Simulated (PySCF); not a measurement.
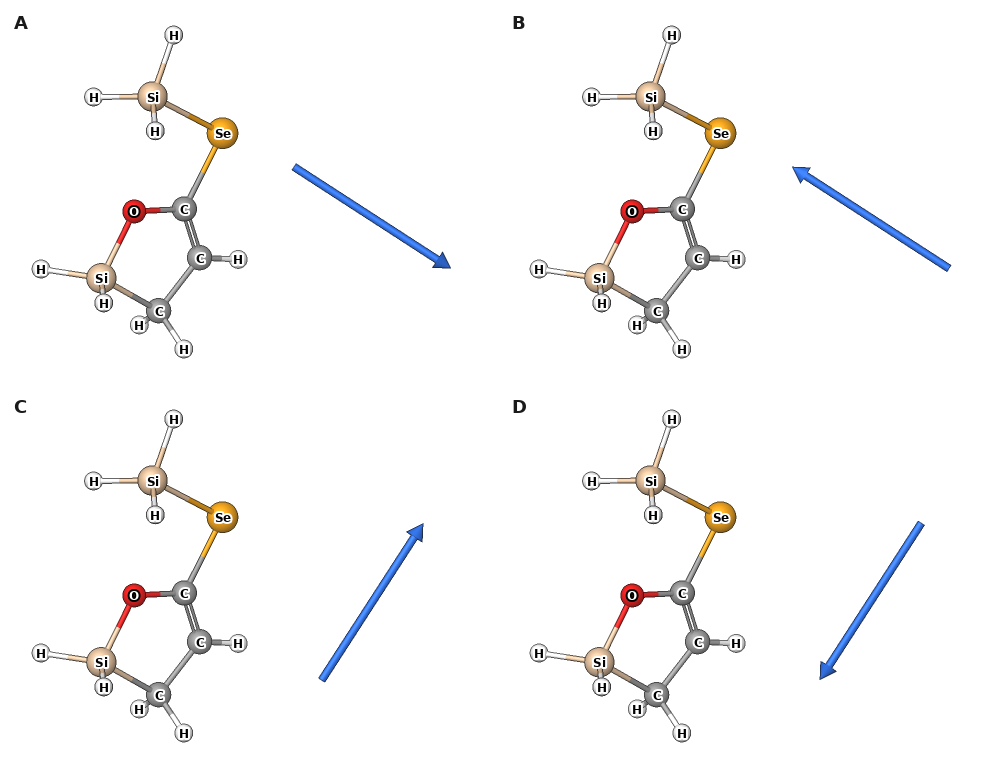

The same molecule four times, each with an arrow. Computed geometry: GFN2-xTB optimisation. No frequency run is at hand to confirm it as a minimum. Level of theory: CAM-B3LYP/def2-SVPD, gas phase (PySCF 2.14.0).

Question: Which arrow points along the dipole moment, from the negative to the positive end?

Answer: D. The dipole moment is 2.34 D.

The geometry is semi-empirical. Around Se, Si such bond lengths and angles can be off by a tenth of an ångström or more and by several degrees, and values that hang on the shape move with them.

The TDDFT CAM-B3LYP/def2-SVPD run behind this (15 atoms in its input) took 2 min on one thread of Arm Neoverse N1, with a peak memory of 1.1 GiB. The host was shared with other jobs, which can slow a run.
